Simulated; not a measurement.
# Pt(111) / 6.0 Å vacuum / Rh(111): current against voltage, part 2 of 2

Wanted: I(V), the biased transmission and the potential profile of Pt(111) / 6.0 Å vacuum / Rh(111).

unnamed code; plane-wave DFT, PBEsol, PAW files; density and current solved under bias between two reservoirs (Landauer), atoms on ideal sites; PAW set soft_1.

So far: The structure; The bias sweep.

### Step 2. The bias sweep (continued)

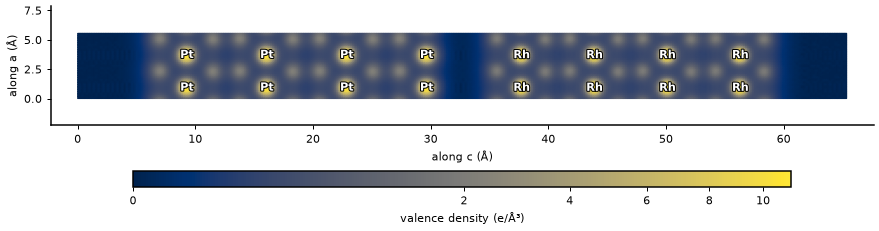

Valence density in the ca plane at fractional y = 0.667, with atoms of Pt and Rh within 0.2 Å of it. It is the smooth field of the valence electrons, not physical close to the nuclei. The colour scale is stretched toward low values.

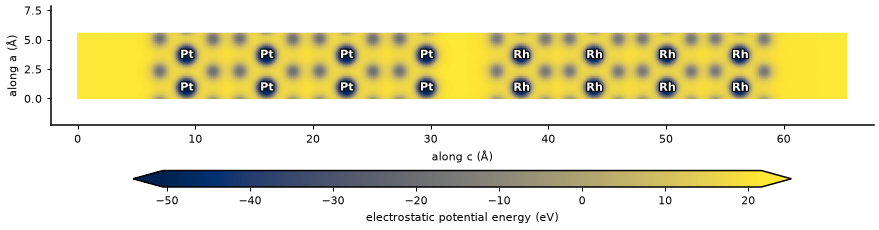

Electrostatic potential energy in the ca plane at fractional y = 0.667, with atoms of Pt and Rh within 0.2 Å of it. With pseudopotentials it is smooth inside the atoms' cores, unlike the true potential.

The biased cycles converged, and the potential of a lead differs from one period to the next by at most 34 meV, within some hundredths of an eV as wanted.

By hand: at 1.6 V the transmission averages 0.00846 per spin between −V/2 and V/2, so I ≈ G0 T V = 7.748×10⁻⁵ S × 0.00846 × 1.6 V = 1.0e-6 A, against 1.1e-6 A from the program's sum.

### Step 3. Differences of the sweep

This step: plane-wave DFT, PBEsol, PAW files; density and current solved under bias between two reservoirs (Landauer), differences of the sweep; PAW set soft_1.

The dI/dV by differences by bias:

```tsv
bias (V)	dI/dV by differences (G0 a cell)
-1.200	0.00643
-0.400	0.00698
0.400	0.00844
1.200	0.00858
```

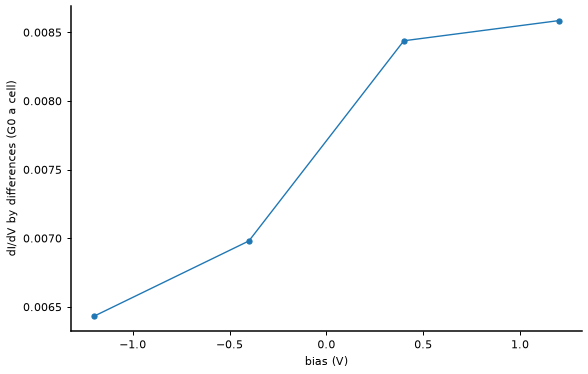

dI/dV by differences, plotted against bias.

Rectification, by row:

```tsv
|V| (V)	I(+V) / |I(-V)|
0.8	1.209
1.6	1.269
```

### Step 4. The same junction, with changed settings

A repeat with other settings, which the program refuses.

This step: plane-wave DFT, PBEsol, PAW files; density and current solved under bias between two reservoirs (Landauer), atoms on ideal sites; changed: hamiltonian.hubbard = {"sites": [{"species": "Rh", "l": "d", "u_eff": 5.0}], "double_counting": "fll"}.

input.yaml reads:

```yaml
crystal:
  lattice:
    - [2.7731313745, 0.0, 0.0]
    - [-1.3865656872, 2.4016022183, 0.0]
    - [0.0, 0.0, 65.3555180283]
  atoms:
    - { symbol: Pt, position: [0.0, 0.0, 0.1071064879] }
    - { symbol: Pt, position: [0.3333333333, 0.6666666667, 0.1417516465] }
    - { symbol: Pt, position: [0.6666666667, 0.3333333333, 0.176396805] }
    - { symbol: Pt, position: [0.0, 0.0, 0.2110419636] }
    - { symbol: Pt, position: [0.3333333333, 0.6666666667, 0.2456871222] }
    - { symbol: Pt, position: [0.6666666667, 0.3333333333, 0.2803322808] }
    - { symbol: Pt, position: [0.0, 0.0, 0.3149774393] }
    - { symbol: Pt, position: [0.3333333333, 0.6666666667, 0.3496225979] }
    - { symbol: Pt, position: [0.6666666667, 0.3333333333, 0.3842677565] }
    - { symbol: Pt, position: [0.0, 0.0, 0.418912915] }
    - { symbol: Pt, position: [0.3333333333, 0.6666666667, 0.4535580736] }
    - { symbol: Rh, position: [0.0, 0.0, 0.5453636347] }
    - { symbol: Rh, position: [0.3333333333, 0.6666666667, 0.5769572599] }
    - { symbol: Rh, position: [0.6666666667, 0.3333333333, 0.6085508851] }
    - { symbol: Rh, position: [0.0, 0.0, 0.6401445103] }
    - { symbol: Rh, position: [0.3333333333, 0.6666666667, 0.6717381356] }
    - { symbol: Rh, position: [0.6666666667, 0.3333333333, 0.7033317608] }
    - { symbol: Rh, position: [0.0, 0.0, 0.734925386] }
    - { symbol: Rh, position: [0.3333333333, 0.6666666667, 0.7665190112] }
    - { symbol: Rh, position: [0.6666666667, 0.3333333333, 0.7981126364] }
    - { symbol: Rh, position: [0.0, 0.0, 0.8297062617] }
    - { symbol: Rh, position: [0.3333333333, 0.6666666667, 0.8612998869] }
    - { symbol: Rh, position: [0.6666666667, 0.3333333333, 0.8928935121] }
kpoints:
  mp_grid: { grid: [8, 8, 1] }
hamiltonian:
  xc: pbesol
  hubbard: { sites: [{ species: Rh, l: d, u_eff: 5.0 }], double_counting: fll }
  pseudopotentials: { kind: paw, paw: { folder: soft_1 }, xc_functional: pbe }
scf:
  occupations: { method: fermi_dirac, width: 0.1 }
  max_iter: 80
output:
  current_voltage:
    leads: [[4, 5], [16, 17]]
    bias: [0.8, -0.8, 1.6, -1.6]
    kmesh: [18, 18]
    de: 0.036
    electrode_ends: [10, 11]
  write_potential: true
  write_density: true
  volumetric_format: npy
```

The run is started by

```bash
$ dft run input.yaml --threads 4 --pin off --max-ram 15360MiB --backend cpu --events-out ev --progress --plain --runs-dir out
```

Numbers of over 12 decimals in the logs are rounded to 6 here.

What it wrote:

```text
Error: output.current_voltage with hamiltonian.hubbard — under bias the Hubbard occupations are kept to the symmetry of the cell at no bias, whose operations and time reversal a current can break; remove hamiltonian.hubbard, or drop output.current_voltage
```

Wall time 0.03 s (4 threads of Arm Neoverse V1, shared host); peak memory 0.032 GiB.

The program refused the input before any cycle.

The program's message: “Error: output.current_voltage with hamiltonian.hubbard — under bias the Hubbard occupations are kept to the symmetry of the cell at no bias, whose operations and time reversal a current can break; rem …”

### Step 5. Results

| Quantity | Value |
| --- | --- |
| conductance at 0 V | 7.1e12 S/m² |
| current density at -1.6 V | -1.25e13 A/m² |
| current density at -0.8 V | -6.50e12 A/m² |
| current density at 0.8 V | 7.85e12 A/m² |
| current density at 1.6 V | 1.58e13 A/m² |
| voltage drop at 1.6 V | 1.59 V |

The junction passes 1.6e13 A/m² at 1.6 V and has a conductance of 7.1e12 S/m² at 0 V. With 0.0061 G0 per surface cell the junction is in the tunnelling regime. 99.6 % of the bias falls between the cuts in the two leads at 1.6 V, the rest at the reservoirs. From 0.8 to 1.6 V in size, I/V changes by a factor of 1.0 on the positive branch (near linear) and 0.96 on the negative one (near linear). The conductance at 0 V is 0.72 times I/V at 0.8 V: the window of that bias is wider than the energies solved at 0 V, so the cause isn't traced. On every other k-point the current differs by up to 33 % (at 0.8 V), so the mesh isn't converged. Spin-orbit coupling is left out, which matters for Pt. Rh(111) is stretched by 3.1 % in plane to fit Pt(111), at its own atomic volume.

[Logs are printed without paths, hosts, clocks, repeated set-up lines and the standing remarks that a program may print on its own settings, such as how far it seeks lower states.]

[Hosts, paths, dates, database ids (printed as entryN), source tags and the programs' standing remarks are cut or masked in the printed files.]
